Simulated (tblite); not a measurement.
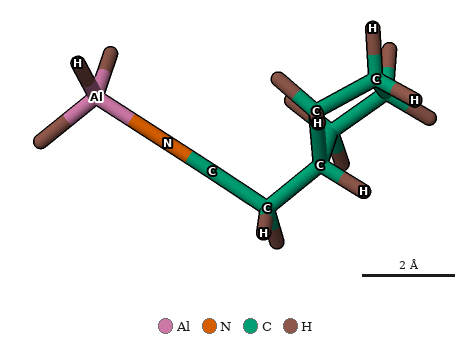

Figure 1. The structure as given in the input (stick view, seen on its broad side). Sticks mark near contacts. Bond lengths as drawn: Al–H 1.58 to 1.60 Å, Al–N 1.90 Å, C–C 1.48 to 1.53 Å, C–H 1.08 to 1.14 Å and C–N 1.15 Å.

## Geometry relaxation, with input and output: C₇H₁₄AlN (part 1 of 2)

- system: C₇H₁₄AlN
- method: GFN2-xTB geometry optimisation, gas phase (tblite 0.8.0)

It belongs to a series of runs on one base structure; here: H on C replaced by cPent.

### The input
```
{"job": {"kind": "relax", "xc": "GFN2-xTB", "basis": "xTB"}, "charge": 0, "multiplicity": 1}
Al     4.017500    -0.768000     0.082600
N      2.452700     0.223800    -0.349400
C      1.511700     0.836200    -0.591100
C      0.306200     1.641100    -0.903200
C     -0.869700     0.918500    -0.336100
C     -1.068800    -0.480600    -0.934700
C     -2.298200    -0.881400    -0.121000
C     -2.136100    -0.203400     1.224700
C     -0.829900     0.587000     1.114700
H      4.339600    -0.494500     1.601900
H      3.731500    -2.268400    -0.301700
H      5.256700    -0.256000    -0.797100
H      0.355000     2.660600    -0.491400
H      0.143200     1.700000    -2.011900
H     -1.810200     1.521800    -0.540700
H     -0.213400    -1.111100    -0.612900
H     -1.258300    -0.434700    -1.999900
H     -3.217100    -0.576500    -0.653900
H     -2.366200    -1.982200     0.005500
H     -3.001200     0.505800     1.336000
H     -2.101900    -0.928000     2.075400
H     -0.022700    -0.096700     1.410600
H     -0.925200     1.459600     1.803900
```

The first line tells a small driver script what to run in tblite; the rest is the geometry in Å.

Machine: 1 CPU thread, shared host.

Launched with:
```bash
OMP_NUM_THREADS=1 python <driver script> task.json out
```

### What the program printed
```
step      E/eV     max force
  0    -710.22625    2.253
  1    -710.52515    1.988
  2    -710.57521    5.436
  3    -710.73291    1.818
  4    -710.78479    0.992
  5    -710.82567    0.429
  6    -710.85050    0.601
  7    -710.87169    0.501
  8    -710.88938    0.341
  9    -710.90291    0.247
 10    -710.91520    0.288
 11    -710.92884    0.349
 12    -710.94337    0.307
 13    -710.95543    0.235
 14    -710.96328    0.175
 15    -710.96923    0.163
 16    -710.97350    0.141
 17    -710.97586    0.096
 18    -710.97760    0.084
 19    -710.97943    0.111
 20    -710.98134    0.105
 21    -710.98294    0.073
 22    -710.98416    0.061
 23    -710.98533    0.062
 24    -710.98673    0.085
 25    -710.98831    0.096
 26    -710.98996    0.086
 27    -710.99166    0.073
 28    -710.99347    0.094
 29    -710.99526    0.099
 30    -710.99693    0.087
 31    -710.99842    0.084
 32    -710.99965    0.088
 33    -711.00057    0.072
 34    -711.00123    0.063
 35    -711.00177    0.052
 36    -711.00227    0.052
 37    -711.00271    0.047
 38    -711.00307    0.042
 39    -711.00340    0.055
 40    -711.00375    0.053
 41    -711.00413    0.041
 42    -711.00451    0.051
 43    -711.00491    0.053
 44    -711.00539    0.051
 45    -711.00596    0.069
 46    -711.00651    0.057
 47    -711.00692    0.035
 48    -711.00723    0.037
 49    -711.00756    0.047
 50    -711.00799    0.057
 51    -711.00845    0.051
 52    -711.00884    0.049
 53    -711.00918    0.050
 54    -711.00952    0.054
 55    -711.00989    0.051
 56    -711.01023    0.038
 57    -711.01047    0.039
 58    -711.01064    0.028
 59    -711.01076    0.027
 60    -711.01086    0.022
 61    -711.01095    0.020
 62    -711.01103    0.021
 63    -711.01111    0.021
 64    -711.01117    0.017
 65    -711.01123    0.018
 66    -711.01130    0.020
 67    -711.01138    0.021
 68    -711.01146    0.021
 69    -711.01153    0.020
 70    -711.01160    0.019
 71    -711.01168    0.024
 72    -711.01177    0.020
 73    -711.01185    0.021
 74    -711.01193    0.022
 75    -711.01200    0.018
 76    -711.01206    0.020
 77    -711.01211    0.015
 78    -711.01215    0.013
 79    -711.01220    0.013
 80    -711.01224    0.014
 81    -711.01228    0.016
 82    -711.01231    0.015
 83    -711.01235    0.016
 84    -711.01243    0.022
 85    -711.01257    0.033
 86    -711.01281    0.036
 87    -711.01316    0.052
 88    -711.01364    0.069
 89    -711.01445    0.087
 90    -711.01594    0.172
 91    -711.01850    0.257
 92    -711.02347    0.248
 93    -711.02418    0.455
 94    -711.03042    0.316
 95    -711.03390    0.097
 96    -711.03660    0.090
 97    -711.03955    0.134
 98    -711.04156    0.097
 99    -711.04309    0.088
100    -711.04436    0.090
101    -711.04629    0.165
102    -711.04960    0.109
103    -711.05341    0.228
104    -711.05589    0.249
105    -711.05720    0.491
106    -711.05895    0.077
107    -711.06030    0.114
108    -711.06287    0.134
109    -711.06406    0.091
110    -711.06529    0.076
111    -711.06623    0.076
112    -711.06702    0.070
113    -711.06773    0.058
114    -711.06852    0.072
115    -711.06952    0.078
116    -711.07084    0.090
117    -711.07243    0.103
118    -711.07407    0.083
119    -711.07557    0.080
120    -711.07701    0.099
121    -711.07891    0.118
122    -711.08108    0.117
123    -711.08305    0.093
124    -711.08436    0.079
125    -711.08540    0.074
126    -711.08672    0.078
127    -711.08823    0.102
128    -711.08997    0.100
129    -711.09146    0.072
130    -711.09287    0.077
131    -711.09418    0.088
132    -711.09540    0.079
133    -711.09663    0.072
134    -711.09778    0.073
135    -711.09883    0.087
136    -711.09978    0.091
137    -711.10060    0.088
138    -711.10134    0.050
139    -711.10206    0.070
140    -711.10282    0.114
141    -711.10356    0.078
142    -711.10419    0.046
143    -711.10456    0.042
144    -711.10482    0.054
145    -711.10498    0.059
146    -711.10511    0.044
147    -711.10522    0.020
148    -711.10530    0.016
149    -711.10536    0.019
150    -711.10540    0.011
151    -711.10542    0.009
```

### Trajectory as extended XYZ (Å, eV, eV/Å), 10 of the 152 frames kept, from step=0 to step=151
```
23
Properties=species:S:1:pos:R:3:forces:R:3 step=0 energy=-710.22625
Al    4.0175   -0.7680    0.0826    2.0370  -0.9380   0.2180
N     2.4527    0.2238   -0.3494   -0.6460   0.3140  -0.1270
C     1.5117    0.8362   -0.5911   -1.0220   1.4320  -0.6060
C     0.3062    1.6411   -0.9032    1.5440  -0.3060  -0.6410
C    -0.8697    0.9185   -0.3361   -1.0350   0.0570  -0.6730
C    -1.0688   -0.4806   -0.9347   -0.1740   0.3400   0.7960
C    -2.2982   -0.8814   -0.1210   -0.5420  -1.7050  -0.7010
C    -2.1361   -0.2034    1.2247   -0.9630   0.1400   0.9580
C    -0.8299    0.5870    1.1147   -0.9460   0.3220   1.7460
H     4.3396   -0.4945    1.6019   -0.5200   0.1930   0.0030
H     3.7315   -2.2684   -0.3017   -0.5350   0.1560  -0.0110
H     5.2567   -0.2560   -0.7971   -0.5360   0.2810  -0.0780
H     0.3550    2.6606   -0.4914    0.4160  -0.3310  -0.0970
H     0.1432    1.7000   -2.0119    0.5730   0.0260   0.7390
H    -1.8102    1.5218   -0.5407    0.9690  -0.4480   0.1360
H    -0.2134   -1.1111   -0.6129   -0.4160   0.2600  -0.7700
H    -1.2583   -0.4347   -1.9999    0.2400  -0.3870  -0.1130
H    -3.2171   -0.5765   -0.6539    0.3430  -0.0370   0.3240
H    -2.3662   -1.9822    0.0055    0.0340   0.5020  -0.1910
H    -3.0012    0.5058    1.3360    0.7400  -0.6500   0.3870
H    -2.1019   -0.9280    2.0754   -0.2610   0.6750  -0.6420
H    -0.0227   -0.0967    1.4106    0.0980   0.6190  -0.1760
H    -0.9252    1.4596    1.8039    0.6030  -0.5180  -0.4810
23
Properties=species:S:1:pos:R:3:forces:R:3 step=17 energy=-710.97586
Al    4.1284   -0.8151    0.0902    0.0130   0.0290  -0.0230
N     2.5480    0.2599   -0.3729    0.0150  -0.0230   0.0050
C     1.5992    0.8618   -0.5973    0.0040  -0.0490   0.0190
C     0.4164    1.5978   -0.8837    0.0050   0.0010   0.0050
C    -0.8598    0.9128   -0.3611    0.0150   0.0380   0.0060
C    -1.1347   -0.4762   -0.9347    0.0080   0.0270  -0.0320
C    -2.3286   -0.9512   -0.0995    0.0320   0.0290   0.0150
C    -2.1817   -0.2357    1.2621    0.0040  -0.0300  -0.0450
C    -0.9076    0.6124    1.1378   -0.0370  -0.0060  -0.0010
H     4.1714   -0.4478    1.6082    0.0280   0.0190   0.0900
H     3.5581   -2.2194   -0.2922   -0.0210  -0.0740  -0.0350
H     5.1465   -0.1245   -0.8826    0.0210  -0.0160   0.0030
H     0.5273    2.5968   -0.4482   -0.0540  -0.0480   0.0500
H     0.3537    1.7099   -1.9712   -0.0360  -0.0110  -0.0070
H    -1.6888    1.5779   -0.6178   -0.0790   0.0120   0.0030
H    -0.2660   -1.1123   -0.7532   -0.0110  -0.0190  -0.0560
H    -1.3504   -0.4769   -2.0015   -0.0030   0.0340  -0.0330
H    -3.2594   -0.6476   -0.5820    0.0230  -0.0750   0.0190
H    -2.3349   -2.0347    0.0031   -0.0200   0.0310   0.0050
H    -3.0446    0.4081    1.4395    0.0360  -0.0100   0.0200
H    -2.1238   -0.9442    2.0864    0.0600   0.0370  -0.0050
H    -0.0339    0.0189    1.4171    0.0010   0.0680   0.0100
H    -0.9397    1.5022    1.7637   -0.0040   0.0340  -0.0150
23
Properties=species:S:1:pos:R:3:forces:R:3 step=34 energy=-711.00123
Al    4.1337   -0.8412    0.1141    0.0180   0.0100  -0.0230
N     2.5261    0.2107   -0.3565    0.0060  -0.0120   0.0000
C     1.5819    0.8191   -0.5856   -0.0060  -0.0260   0.0130
C     0.4183    1.5904   -0.8721    0.0030   0.0120  -0.0070
C    -0.8857    0.9326   -0.3924    0.0050   0.0090   0.0240
C    -1.1719   -0.4489   -0.9768   -0.0020  -0.0040  -0.0030
C    -2.3018   -0.9767   -0.0847   -0.0180  -0.0010   0.0000
C    -2.1453   -0.2552    1.2705   -0.0210  -0.0110  -0.0180
C    -0.9326    0.6684    1.1113   -0.0100  -0.0080   0.0330
H     4.2028   -0.4707    1.6374   -0.0140  -0.0020   0.0140
H     3.5477   -2.2394   -0.2890   -0.0060  -0.0300   0.0050
H     5.1779   -0.1677   -0.8477   -0.0320  -0.0060   0.0130
H     0.5410    2.5595   -0.3781   -0.0140   0.0280  -0.0240
H     0.3808    1.7492   -1.9535   -0.0070   0.0150  -0.0260
H    -1.7072    1.6047   -0.6608    0.0090   0.0270  -0.0070
H    -0.2878   -1.0817   -0.8868    0.0290   0.0120   0.0120
H    -1.4619   -0.4090   -2.0257    0.0050  -0.0130  -0.0210
H    -3.2676   -0.7330   -0.5268   -0.0220  -0.0120  -0.0100
H    -2.2531   -2.0580    0.0228    0.0290  -0.0010   0.0000
H    -3.0355    0.3362    1.4846   -0.0150  -0.0060   0.0070
H    -2.0158   -0.9601    2.0894    0.0560   0.0270  -0.0070
H    -0.0197    0.1596    1.4246    0.0210  -0.0200  -0.0140
H    -1.0292    1.5843    1.6918   -0.0160   0.0120   0.0390
23
Properties=species:S:1:pos:R:3:forces:R:3 step=50 energy=-711.00799
Al    4.1027   -0.8706    0.1258   -0.0190   0.0010   0.0030
N     2.4848    0.1747   -0.3517    0.0110  -0.0230   0.0140
C     1.5596    0.8113   -0.5822    0.0070   0.0030  -0.0050
C     0.4133    1.6055   -0.8810    0.0160   0.0090   0.0020
C    -0.8991    0.9666   -0.3951    0.0060  -0.0170  -0.0140
C    -1.1702   -0.4170   -0.9828   -0.0210  -0.0480   0.0000
C    -2.2738   -0.9884   -0.0849   -0.0110   0.0160   0.0540
C    -2.1245   -0.2695    1.2733    0.0120   0.0020  -0.0080
C    -0.9422    0.6943    1.1080    0.0010  -0.0150  -0.0010
H     4.1663   -0.4908    1.6498   -0.0170  -0.0050  -0.0110
H     3.5512   -2.2885   -0.2656   -0.0030   0.0080   0.0090
H     5.1272   -0.1792   -0.8417   -0.0160   0.0020  -0.0010
H     0.5506    2.5818   -0.4060   -0.0060   0.0110  -0.0060
H     0.3814    1.7456   -1.9662   -0.0160   0.0140   0.0020
H    -1.7126    1.6445   -0.6695   -0.0260   0.0100   0.0100
H    -0.2691   -1.0264   -0.8985    0.0290  -0.0120  -0.0190
H    -1.4664   -0.3829   -2.0301   -0.0040   0.0040  -0.0160
H    -3.2562   -0.7848   -0.5128    0.0290  -0.0010   0.0000
H    -2.1758   -2.0676    0.0209   -0.0020   0.0250  -0.0200
H    -3.0337    0.2835    1.5126    0.0240  -0.0070  -0.0190
H    -1.9457   -0.9747    2.0834    0.0050   0.0250  -0.0170
H    -0.0142    0.2030    1.4063    0.0110   0.0110   0.0330
H    -1.0585    1.6025    1.6980   -0.0090  -0.0120   0.0110
23
Properties=species:S:1:pos:R:3:forces:R:3 step=67 energy=-711.01138
Al    4.0561   -0.8935    0.1386   -0.0130   0.0020   0.0030
N     2.4423    0.1427   -0.3435    0.0130  -0.0030  -0.0040
C     1.5477    0.8162   -0.5893   -0.0080  -0.0020   0.0010
C     0.4117    1.6234   -0.8897    0.0080   0.0110  -0.0020
C    -0.8953    0.9768   -0.3976    0.0060  -0.0010  -0.0050
C    -1.1573   -0.4074   -0.9911   -0.0120  -0.0050  -0.0010
C    -2.2403   -0.9986   -0.0820   -0.0080   0.0040   0.0190
C    -2.0928   -0.2802    1.2751    0.0000  -0.0050  -0.0020
C    -0.9323    0.7081    1.1069   -0.0050  -0.0020  -0.0020
H     4.1065   -0.5031    1.6598   -0.0040  -0.0050  -0.0010
H     3.5358   -2.3244   -0.2420   -0.0020   0.0040   0.0060
H     5.0558   -0.1806   -0.8395    0.0050  -0.0020   0.0010
H     0.5506    2.6005   -0.4180    0.0010   0.0050   0.0170
H     0.3735    1.7649   -1.9741   -0.0040   0.0000  -0.0080
H    -1.7152    1.6503   -0.6668   -0.0090  -0.0100   0.0020
H    -0.2475   -1.0080   -0.9328    0.0040   0.0120   0.0010
H    -1.4733   -0.3618   -2.0324    0.0020  -0.0150  -0.0140
H    -3.2286   -0.8100   -0.5015    0.0010   0.0000  -0.0020
H    -2.1243   -2.0758    0.0178    0.0050   0.0050  -0.0040
H    -3.0112    0.2538    1.5197    0.0070   0.0020  -0.0010
H    -1.8945   -0.9817    2.0827    0.0030   0.0000  -0.0010
H     0.0060    0.2453    1.4185    0.0020   0.0010  -0.0090
H    -1.0780    1.6158    1.6912    0.0080   0.0040   0.0080
```

The GFN2-xTB geometry optimisation behind this (23 atoms in its input) took 1.4 s of wall time on one thread of Arm Neoverse V1, with a peak memory of 0.18 GiB. The machine was shared, so the time is rough.
